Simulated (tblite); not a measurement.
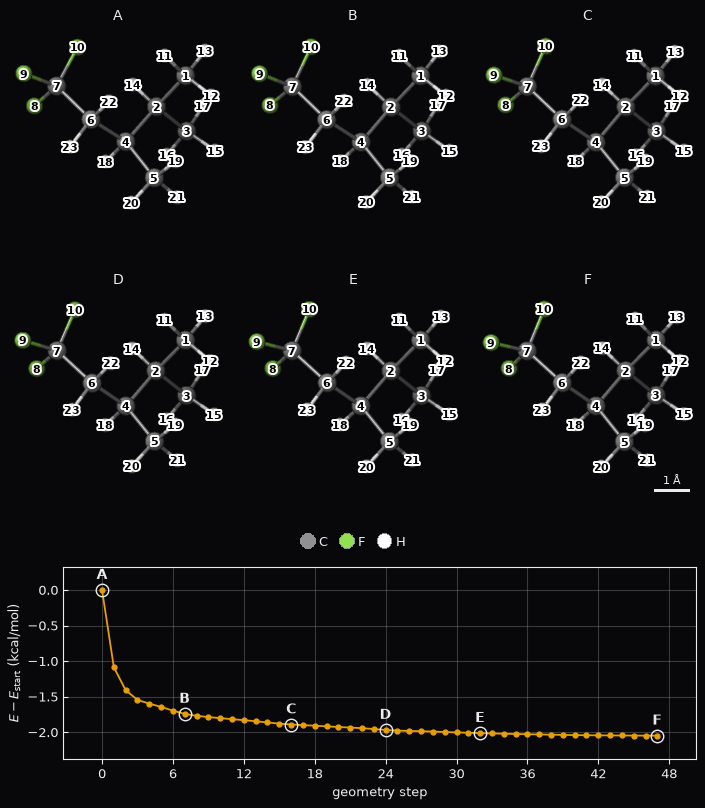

Frames of a relaxation of C$_{7}$H$_{13}$F$_{3}$, marked on the history of the run. Style: ball-and-stick. Shown at a tilt.

Theory: GFN2-xTB geometry optimisation, gas phase in tblite. 

> Describe the path.

The energy falls by 2.05 kcal/mol in 47 geometry steps. F9 moves most after the best rigid fit: 0.18 Å. By element the largest moves are F 0.18 Å, H 0.11 Å, C 0.04 Å. Among the contacts that change: C1–H13 1.111 → 1.087 Å, C7–F8 1.358 → 1.342 Å, C4–H18 1.112 → 1.096 Å, C1–C2 1.515 → 1.527 Å. Bond angles that change, for instance: C5–C4–H18 105.4° → 107.8°. From step 0 to 7: F10 moves most (0.04 Å), energy −1.74 kcal/mol. From step 7 to 16: H22 moves most (0.05 Å), energy −0.15 kcal/mol. From step 16 to 24: F9 moves most (0.05 Å), energy −0.08 kcal/mol. From step 24 to 32: F9 moves most (0.05 Å), energy −0.04 kcal/mol. From step 32 to 47: F atoms move most (0.04 Å), energy −0.04 kcal/mol.
